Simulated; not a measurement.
**C₃H₈Al: geometry relaxation**

The run: geometry relaxation of C₃H₈Al, multiplicity 2. Method and program: r2SCAN/def2-SVP, UKS.

Figures and captions count atoms from 1; the log counts them from 0 in places.

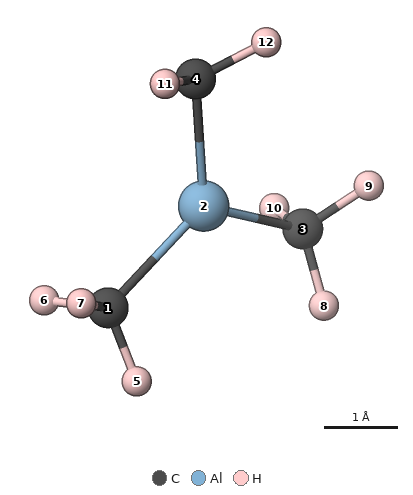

Fig. 1: The input geometry (ball-and-stick view, seen at a tilt; atoms are numbered from 1 in the order of the input). Sticks mark near contacts. Bond lengths as drawn: Al–C 1.96 Å and C–H 1.09 to 1.10 Å.

## The input
```yaml
crystal:
  periodic: [false, false, false]
  atoms:
    - symbol: C
      position_ang: [-0.494100, 1.704120, -0.827550]
    - symbol: Al
      position_ang: [0.040170, -0.003580, -0.030910]
    - symbol: C
      position_ang: [1.221370, -0.027200, 1.531300]
    - symbol: C
      position_ang: [-0.686290, -1.680610, -0.735260]
    - symbol: H
      position_ang: [0.263360, 2.483150, -0.703080]
    - symbol: H
      position_ang: [-1.405360, 2.074820, -0.341540]
    - symbol: H
      position_ang: [-0.723910, 1.618210, -1.893400]
    - symbol: H
      position_ang: [1.916950, 0.816720, 1.546080]
    - symbol: H
      position_ang: [1.802660, -0.950480, 1.607140]
    - symbol: H
      position_ang: [0.626840, 0.043510, 2.450840]
    - symbol: H
      position_ang: [-0.909840, -1.626780, -1.804530]
    - symbol: H
      position_ang: [-0.020650, -2.532080, -0.567790]
basis:
  gaussian:
    orbitals: def2-SVP
hamiltonian:
  xc: {name: r2SCAN}
relax: {}
magnetization:
  spin_polarized: true
  initial_magnetization: 1
```

Machine: 1 thread of Arm Neoverse V1, 24 GiB of memory available, shared host.

Command:
```bash
dft run molecule.yaml --threads 1 --pin off --max-ram 3480MiB --events-out events.jsonl --progress --plain --runs-dir runs
```

## The program's output
```
The last accepted step is kept in runs//last_step.txt (removed where the run ends without a failure and the disk answers)
Functional definition: r2SCAN
  name "r2SCAN"
  parameter k0 = 0.174
  parameter k1 = 0.065
  parameter a1 = 4.9479
  exchange = r2scan_x(k0 = k0, k1 = k1, a1 = a1)
  correlation = r2scan_c
1131 factors; their error is unknown
mean field evaluation 1: about -9815.2830 eV, gradient 5.3e1 eV
mean field evaluation 2: about -9806.8121 eV, gradient 6.3e1 eV
mean field evaluation 4: about -9829.7444 eV, gradient 1.6e0 eV
mean field evaluation 8: about -9829.7624 eV, gradient 2.8e-2 eV
mean field evaluation 16: about -9829.7165 eV, gradient 8.6e-5 eV
mean field -9829.71645058 eV, -361.2354167378 hartree, gradient 8.7e-5 eV, S^2 0.755384; 0 other end points of the search recorded, 0 dependent functions left out
the calculation of the forces begins
reference -9829.71646345 eV, -361.2354172106 hartree; 20, 19 occupied and 80, 81 virtual orbitals, 1131 factors
relax step   1: F+E_penalty+E_count = -9829.71645058 eV  Δ(F+E_penalty+E_count) = +0.000e0 eV  max|allowed force component| = 1.275e0 eV/Å  Δτ_max = 0.0000 Å  (31 SCF iters, accepted)
these checks for a lower state are left out or cut short: starts, cluster_reference, orbital_swaps, neighbouring_geometries, increment
1131 factors; their error is unknown
mean field -9829.92944155 eV, -361.2432440116 hartree, gradient 8.4e-6 eV, S^2 0.755183; 0 other end points of the search recorded, 0 dependent functions left out
[... from here on the field's lines of each further geometry are left out, up to the last ...]
relax step   2: F+E_penalty+E_count = -9829.92944155 eV  Δ(F+E_penalty+E_count) = -2.130e-1 eV  max|allowed force component| = 1.444e0 eV/Å  Δτ_max = 0.1937 Å  (39 SCF iters, accepted)
relax step   3: F+E_penalty+E_count = -9830.02866759 eV  Δ(F+E_penalty+E_count) = -9.923e-2 eV  max|allowed force component| = 7.757e-1 eV/Å  Δτ_max = 0.1096 Å  (33 SCF iters, accepted)
relax step   4: F+E_penalty+E_count = -9830.05366391 eV  Δ(F+E_penalty+E_count) = -2.500e-2 eV  max|allowed force component| = 1.273e-1 eV/Å  Δτ_max = 0.0309 Å  (35 SCF iters, accepted)
relax step   5: F+E_penalty+E_count = -9830.05601202 eV  Δ(F+E_penalty+E_count) = -2.348e-3 eV  max|allowed force component| = 1.857e-2 eV/Å  Δτ_max = 0.0206 Å  (33 SCF iters, accepted)
relax step   6: F+E_penalty+E_count = -9830.05624461 eV  Δ(F+E_penalty+E_count) = -2.326e-4 eV  max|allowed force component| = 1.443e-2 eV/Å  Δτ_max = 0.0177 Å  (34 SCF iters, accepted)
relax step   7: F+E_penalty+E_count = -9830.05638905 eV  Δ(F+E_penalty+E_count) = -1.444e-4 eV  max|allowed force component| = 1.717e-2 eV/Å  Δτ_max = 0.0249 Å  (33 SCF iters, accepted)
relax step   8: F+E_penalty+E_count = -9830.05649672 eV  Δ(F+E_penalty+E_count) = -1.077e-4 eV  max|allowed force component| = 3.167e-2 eV/Å  Δτ_max = 0.0235 Å  (32 SCF iters, accepted)
relax step   9: F+E_penalty+E_count = -9830.05661992 eV  Δ(F+E_penalty+E_count) = -1.232e-4 eV  max|allowed force component| = 4.065e-2 eV/Å  Δτ_max = 0.0165 Å  (33 SCF iters, accepted)
relax step  10: F+E_penalty+E_count = -9830.05677681 eV  Δ(F+E_penalty+E_count) = -1.569e-4 eV  max|allowed force component| = 4.865e-2 eV/Å  Δτ_max = 0.0264 Å  (32 SCF iters, accepted)
relax step  11: F+E_penalty+E_count = -9830.05664348 eV  Δ(F+E_penalty+E_count) = +1.333e-4 eV  max|allowed force component| = 5.419e-2 eV/Å  Δτ_max = 0.0215 Å  (33 SCF iters, rejected (line search))
relax step  12: F+E_penalty+E_count = -9830.05702682 eV  Δ(F+E_penalty+E_count) = -2.500e-4 eV  max|allowed force component| = 3.110e-2 eV/Å  Δτ_max = 0.0107 Å  (34 SCF iters, accepted)
relax step  13: F+E_penalty+E_count = -9830.05732473 eV  Δ(F+E_penalty+E_count) = -2.979e-4 eV  max|allowed force component| = 2.672e-2 eV/Å  Δτ_max = 0.0336 Å  (32 SCF iters, accepted)
relax step  14: F+E_penalty+E_count = -9830.05747409 eV  Δ(F+E_penalty+E_count) = -1.494e-4 eV  max|allowed force component| = 6.560e-2 eV/Å  Δτ_max = 0.0650 Å  (32 SCF iters, accepted)
relax step  15: F+E_penalty+E_count = -9830.05772686 eV  Δ(F+E_penalty+E_count) = -2.528e-4 eV  max|allowed force component| = 3.375e-2 eV/Å  Δτ_max = 0.0061 Å  (26 SCF iters, accepted)
relax step  16: F+E_penalty+E_count = -9830.05789273 eV  Δ(F+E_penalty+E_count) = -1.659e-4 eV  max|allowed force component| = 1.446e-3 eV/Å  Δτ_max = 0.0130 Å  (33 SCF iters, accepted)
relax step  17: F+E_penalty+E_count = -9830.05802540 eV  Δ(F+E_penalty+E_count) = -1.327e-4 eV  max|allowed force component| = 2.048e-2 eV/Å  Δτ_max = 0.0396 Å  (32 SCF iters, accepted)
relax step  18: F+E_penalty+E_count = -9830.03133997 eV  Δ(F+E_penalty+E_count) = +2.669e-2 eV  max|allowed force component| = 5.313e-1 eV/Å  Δτ_max = 0.1948 Å  (33 SCF iters, rejected (line search))
relax step  19: F+E_penalty+E_count = -9830.05761975 eV  Δ(F+E_penalty+E_count) = +4.057e-4 eV  max|allowed force component| = 6.091e-2 eV/Å  Δτ_max = 0.0122 Å  (34 SCF iters, rejected (line search))
the calculation of the forces begins
reference -9830.05815803 eV, -361.2479742550 hartree; 20, 19 occupied and 80, 81 virtual orbitals, 1131 factors
relax step  20: F+E_penalty+E_count = -9830.05814489 eV  Δ(F+E_penalty+E_count) = -1.195e-4 eV  max|allowed force component| = 5.476e-3 eV/Å  Δτ_max = 0.0059 Å  (28 SCF iters, accepted)
1131 factors; their error is unknown
mean field evaluation 160: about -9830.0581 eV, gradient 1.2e-1 eV
```

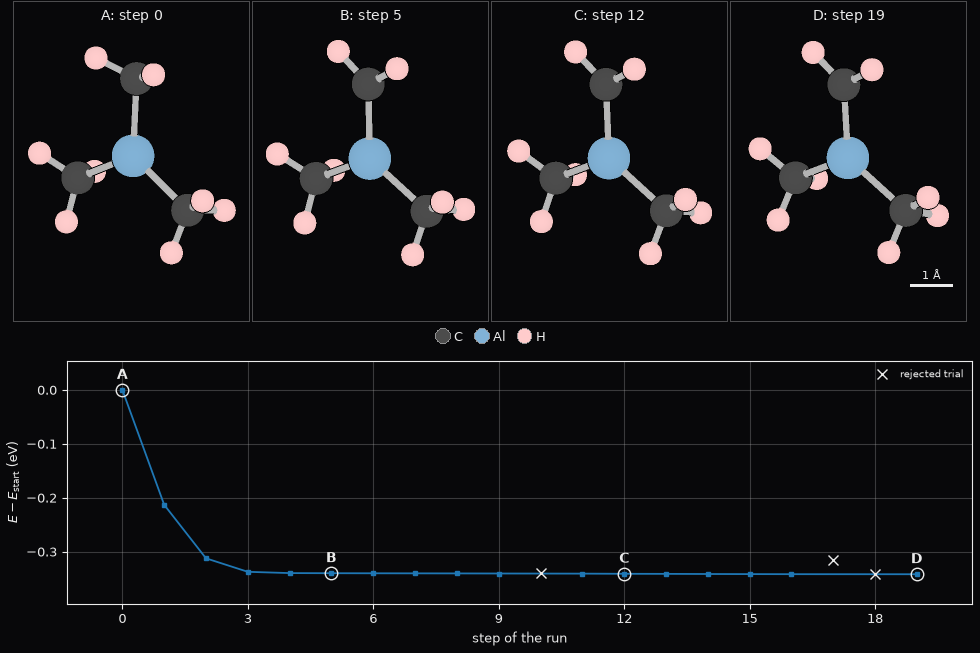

Fig. 2: Frames of the relaxation (ball-and-stick view, seen at a tilt) above the curves, on which the letters mark them (the first geometry is step 0 here and step 1 in the log).

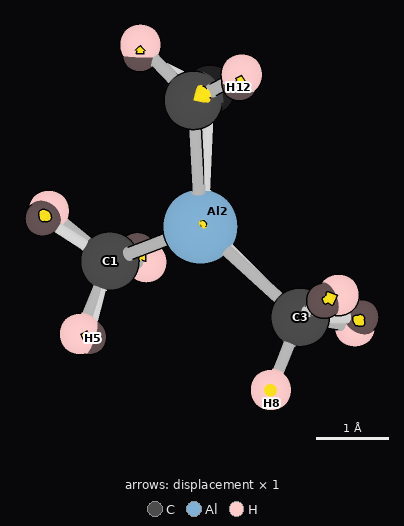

Fig. 3: Start (faint) and end (solid) with the displacements as yellow arrows, at true length (ball-and-stick view, seen at a tilt). The two geometries are laid on each other by the best rigid fit. After 19 geometry steps the energy has fallen by 0.342 eV. The largest force component goes from 1.3 to 0.0055 eV/Å. The line search rejected the trial steps at points 10, 17, 18 (counted from 0) and went back. C4 moves most after the best rigid fit: 0.37 Å. By element the largest moves are C 0.37 Å, H 0.25 Å, Al 0.09 Å. Among the contacts that change: Al2–C4 1.959 → 1.942 Å, C1–H5 1.094 → 1.104 Å, C1–H6 1.097 → 1.106 Å. Among the angles that change: Al2–C4–H11 112.7° → 124.6°, H11–C4–H12 108.2° → 110.8°. (Atoms are counted from 1 in the order of the input.)

```
mean field -9830.05814489 eV, -361.2479737720 hartree, gradient 2.0e-5 eV, S^2 0.754580; 1 other end points of the search recorded, 0 dependent functions left out
the calculation of the forces begins
reference -9830.05815803 eV, -361.2479742550 hartree; 20, 19 occupied and 80, 81 virtual orbitals, 1131 factors
Total energy: -9830.05815803 eV, -361.2479742550 hartree
Atom 0 at    -0.522049     1.718578    -0.805432 Å, force    -0.004775    -0.000170     0.001482 eV/Å
Atom 1 at     0.114483     0.016175    -0.070081 Å, force     0.002134     0.000771    -0.000773 eV/Å
Atom 2 at     1.200657    -0.018849     1.561805 Å, force    -0.003380    -0.001361     0.003472 eV/Å
Atom 3 at    -0.373157    -1.650125    -0.939340 Å, force     0.001264     0.000110    -0.000712 eV/Å
Atom 4 at     0.274328     2.482849    -0.839925 Å, force    -0.002061    -0.002267    -0.000612 eV/Å
Atom 5 at    -1.317078     2.145431    -0.165602 Å, force     0.004062     0.000966    -0.003701 eV/Å
Atom 6 at    -0.944633     1.630491    -1.820153 Å, force     0.001375     0.000827     0.004243 eV/Å
Atom 7 at     2.029079     0.710717     1.525802 Å, force    -0.002185    -0.003026    -0.000078 eV/Å
Atom 8 at     1.636614    -1.007592     1.781485 Å, force    -0.001984     0.004746    -0.000313 eV/Å
Atom 9 at     0.592649     0.264911     2.441187 Å, force     0.005476    -0.000354    -0.002676 eV/Å
Atom 10 at    -0.987173    -1.723565    -1.849987 Å, force    -0.000115     0.000025    -0.000381 eV/Å
Atom 11 at    -0.072520    -2.649221    -0.588458 Å, force     0.000189    -0.000266     0.000049 eV/Å
Dipole moment:    -0.010773    -0.024708    -0.010533 e Å
```

## Trajectory as extended XYZ (Å, eV, eV/Å), 9 of the 20 frames kept, from step=1 to step=20
```
12
Properties=species:S:1:pos:R:3:forces:R:3 step=1 energy=-9829.71645
C    -0.4941    1.7041   -0.8276    0.1521  -0.3244   0.0460
Al    0.0402   -0.0036   -0.0309   -0.5036   0.0661   0.4092
C     1.2214   -0.0272    1.5313   -0.1250  -0.0467  -0.3362
C    -0.6863   -1.6806   -0.7353    1.2755   0.8997  -0.2576
H     0.2634    2.4832   -0.7031    0.2083   0.2310   0.0157
H    -1.4054    2.0748   -0.3415   -0.2507   0.0765   0.1307
H    -0.7239    1.6182   -1.8934   -0.0894   0.0309  -0.3137
H     1.9169    0.8167    1.5461    0.2125   0.2266   0.0155
H     1.8027   -0.9505    1.6071    0.1896  -0.2560   0.0774
H     0.6268    0.0435    2.4508   -0.1752   0.0054   0.2349
H    -0.9098   -1.6268   -1.8045   -0.6342  -0.2641  -0.2706
H    -0.0207   -2.5321   -0.5678   -0.2601  -0.6449   0.2487
12
Properties=species:S:1:pos:R:3:forces:R:3 step=3 energy=-9830.02867
C    -0.4883    1.7336   -0.8332   -0.0667  -0.0363   0.0722
Al    0.1036    0.0389   -0.0456    0.1168  -0.1282  -0.1771
C     1.2435   -0.0139    1.5483   -0.1033   0.0003   0.0236
C    -0.4310   -1.6373   -0.8874   -0.4322  -0.7757  -0.2607
H     0.2278    2.5559   -0.6679   -0.0015   0.0066  -0.0059
H    -1.4408    2.0549   -0.3702    0.0108   0.0292  -0.0156
H    -0.6830    1.6604   -1.9158    0.0049   0.0007  -0.0167
H     1.9134    0.8590    1.6237    0.0075  -0.0013   0.0055
H     1.8600   -0.9259    1.6078    0.0147  -0.0095  -0.0034
H     0.6190   -0.0037    2.4619    0.0313   0.0084   0.0129
H    -1.1063   -1.7334   -1.7838    0.4977   0.1592   0.5845
H    -0.1866   -2.6687   -0.5066   -0.0799   0.7466  -0.2192
12
Properties=species:S:1:pos:R:3:forces:R:3 step=6 energy=-9830.05624
C    -0.4932    1.7264   -0.8335   -0.0015  -0.0038  -0.0037
Al    0.1228    0.0314   -0.0650   -0.0048  -0.0133  -0.0062
C     1.2376   -0.0202    1.5468   -0.0005  -0.0056  -0.0018
C    -0.4406   -1.6388   -0.8819    0.0055   0.0144   0.0071
H     0.2282    2.5496   -0.6958    0.0019   0.0029  -0.0015
H    -1.4284    2.0549   -0.3424   -0.0018   0.0021   0.0046
H    -0.7213    1.6542   -1.9105    0.0008   0.0010   0.0011
H     1.9320    0.8344    1.6169    0.0037   0.0011   0.0006
H     1.8318   -0.9457    1.6320    0.0002   0.0018   0.0002
H     0.6061    0.0256    2.4540   -0.0030   0.0036   0.0027
H    -1.0794   -1.7133   -1.7752   -0.0015  -0.0009  -0.0033
H    -0.1644   -2.6387   -0.5141    0.0012  -0.0034   0.0001
12
Properties=species:S:1:pos:R:3:forces:R:3 step=8 energy=-9830.05650
C    -0.4964    1.7265   -0.8295   -0.0140  -0.0113  -0.0153
Al    0.1260    0.0291   -0.0690   -0.0057  -0.0005   0.0038
C     1.2333   -0.0190    1.5491   -0.0005  -0.0248   0.0045
C    -0.4301   -1.6413   -0.8914    0.0152   0.0104  -0.0020
H     0.2379    2.5436   -0.7227   -0.0097  -0.0123  -0.0046
H    -1.4100    2.0673   -0.3055    0.0144   0.0010  -0.0056
H    -0.7645    1.6487   -1.8975    0.0093   0.0103   0.0252
H     1.9546    0.8149    1.6036   -0.0104  -0.0168  -0.0017
H     1.7961   -0.9621    1.6604   -0.0092   0.0317   0.0008
H     0.5965    0.0703    2.4501    0.0140   0.0038  -0.0122
H    -1.0649   -1.7166   -1.7876   -0.0021   0.0046   0.0026
H    -0.1473   -2.6415   -0.5287   -0.0011   0.0039   0.0045
12
Properties=species:S:1:pos:R:3:forces:R:3 step=11 energy=-9830.05664 accepted=F
C    -0.5052    1.7236   -0.8213   -0.0415   0.0264  -0.0008
Al    0.1207    0.0243   -0.0686    0.0206   0.0047  -0.0118
C     1.2224   -0.0191    1.5531   -0.0047  -0.0087   0.0542
C    -0.4034   -1.6444   -0.9133   -0.0464  -0.0182   0.0202
H     0.2534    2.5242   -0.7572   -0.0234  -0.0265  -0.0045
H    -1.3850    2.0958   -0.2599    0.0482  -0.0172  -0.0276
H    -0.8212    1.6416   -1.8760    0.0126   0.0084   0.0357
H     1.9789    0.7860    1.5757   -0.0258  -0.0312  -0.0024
H     1.7476   -0.9796    1.6976   -0.0160   0.0406  -0.0030
H     0.5941    0.1328    2.4534    0.0377  -0.0052  -0.0520
H    -1.0430   -1.7200   -1.8067    0.0256   0.0072   0.0048
H    -0.1281   -2.6454   -0.5454    0.0130   0.0196  -0.0128
12
Properties=species:S:1:pos:R:3:forces:R:3 step=13 energy=-9830.05732
C    -0.5089    1.7219   -0.8182   -0.0130   0.0219   0.0070
Al    0.1164    0.0226   -0.0667    0.0005  -0.0036  -0.0030
C     1.2175   -0.0196    1.5548   -0.0004   0.0105   0.0267
C    -0.4048   -1.6456   -0.9131   -0.0045  -0.0117  -0.0072
H     0.2590    2.5141   -0.7700   -0.0108  -0.0112  -0.0023
H    -1.3742    2.1072   -0.2451    0.0216  -0.0109  -0.0108
H    -0.8408    1.6395   -1.8669    0.0012   0.0013   0.0068
H     1.9856    0.7740    1.5636   -0.0102  -0.0132  -0.0004
H     1.7298   -0.9839    1.7108   -0.0033   0.0059   0.0002
H     0.5959    0.1553    2.4540    0.0135  -0.0028  -0.0249
H    -1.0297   -1.7199   -1.8167    0.0077   0.0021   0.0110
H    -0.1148   -2.6458   -0.5552   -0.0024   0.0114  -0.0031
12
Properties=species:S:1:pos:R:3:forces:R:3 step=15 energy=-9830.05773
C    -0.5164    1.7196   -0.8109   -0.0092   0.0337   0.0066
Al    0.1132    0.0187   -0.0671   -0.0010  -0.0064  -0.0039
C     1.2078   -0.0194    1.5587    0.0086   0.0190   0.0326
C    -0.3882   -1.6485   -0.9273   -0.0035  -0.0047  -0.0030
H     0.2698    2.4960   -0.8043   -0.0194  -0.0176  -0.0026
H    -1.3464    2.1301   -0.2040    0.0247  -0.0140  -0.0149
H    -0.8939    1.6345   -1.8438    0.0030   0.0012   0.0107
H     2.0073    0.7433    1.5404   -0.0186  -0.0217   0.0016
H     1.6826   -0.9969    1.7469   -0.0052   0.0099  -0.0011
H     0.5951    0.2129    2.4510    0.0167  -0.0061  -0.0301
H    -1.0070   -1.7222   -1.8350    0.0048   0.0009   0.0060
H    -0.0926   -2.6482   -0.5733   -0.0008   0.0058  -0.0019
12
Properties=species:S:1:pos:R:3:forces:R:3 step=18 energy=-9830.03134 accepted=F
C    -0.5428    1.7145   -0.7863   -0.2429   0.3013  -0.0918
Al    0.1157    0.0077   -0.0775    0.0337  -0.0222  -0.0419
C     1.1752   -0.0179    1.5734    0.1311  -0.0355   0.4202
C    -0.3012   -1.6546   -0.9947   -0.0999   0.0233   0.0954
H     0.2926    2.4370   -0.9526   -0.3231  -0.2220   0.0390
H    -1.2268    2.2028   -0.0435    0.3029  -0.1714  -0.3593
H    -1.1090    1.6168   -1.7453    0.2625   0.0827   0.4242
H     2.0976    0.6079    1.4733   -0.3561  -0.2679   0.0883
H     1.4889   -1.0441    1.8934   -0.1246   0.5313  -0.1339
H     0.5882    0.4332    2.4181    0.3367  -0.2234  -0.3795
H    -0.9311   -1.7294   -1.8940    0.0356   0.0049  -0.0364
H    -0.0162   -2.6543   -0.6330    0.0440  -0.0011  -0.0243
12
Properties=species:S:1:pos:R:3:forces:R:3 step=20 energy=-9830.05815
C    -0.5220    1.7186   -0.8054   -0.0048  -0.0002   0.0015
Al    0.1145    0.0162   -0.0701    0.0021   0.0008  -0.0008
C     1.2007   -0.0188    1.5618   -0.0034  -0.0014   0.0035
C    -0.3732   -1.6501   -0.9393    0.0013   0.0001  -0.0007
H     0.2743    2.4828   -0.8399   -0.0021  -0.0023  -0.0006
H    -1.3171    2.1454   -0.1656    0.0041   0.0010  -0.0037
H    -0.9446    1.6305   -1.8202    0.0014   0.0008   0.0042
H     2.0291    0.7107    1.5258   -0.0022  -0.0030  -0.0001
H     1.6366   -1.0076    1.7815   -0.0020   0.0047  -0.0003
H     0.5926    0.2649    2.4412    0.0055  -0.0004  -0.0027
H    -0.9872   -1.7236   -1.8500   -0.0001   0.0000  -0.0004
H    -0.0725   -2.6492   -0.5885    0.0002  -0.0003   0.0000
```

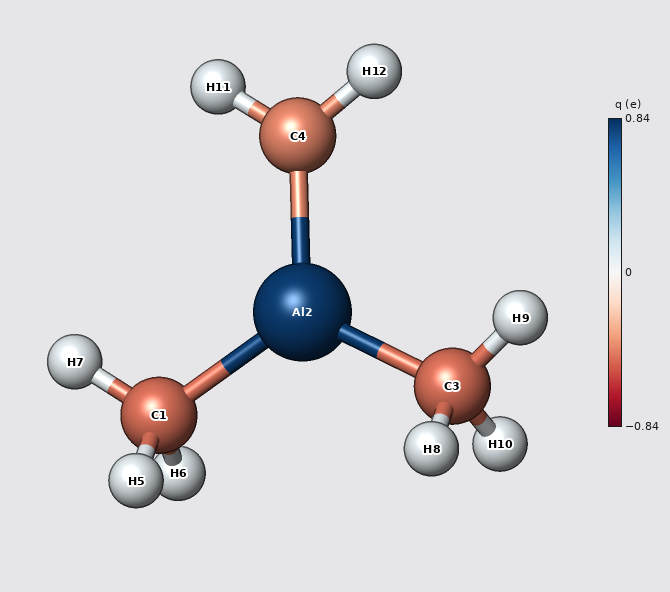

Fig. 4: Mulliken charges, as the colour of each atom (ball-and-stick view, seen at a tilt; atoms are numbered from 1 in the order of the input). By element: C −0.46 to −0.40, Al +0.80 and H +0.06 to +0.07 e.

## Summary

- outcome: converged
- total energy: −361.247974 hartree
- basis functions: 100
- largest force: 0.006 eV/Å
- ⟨S²⟩: 0.755
- SCF solution under orbital rotations: stable
- dipole moment: 0.14 D
- wall time: 3.4 min
- peak memory: 0.21 GiB
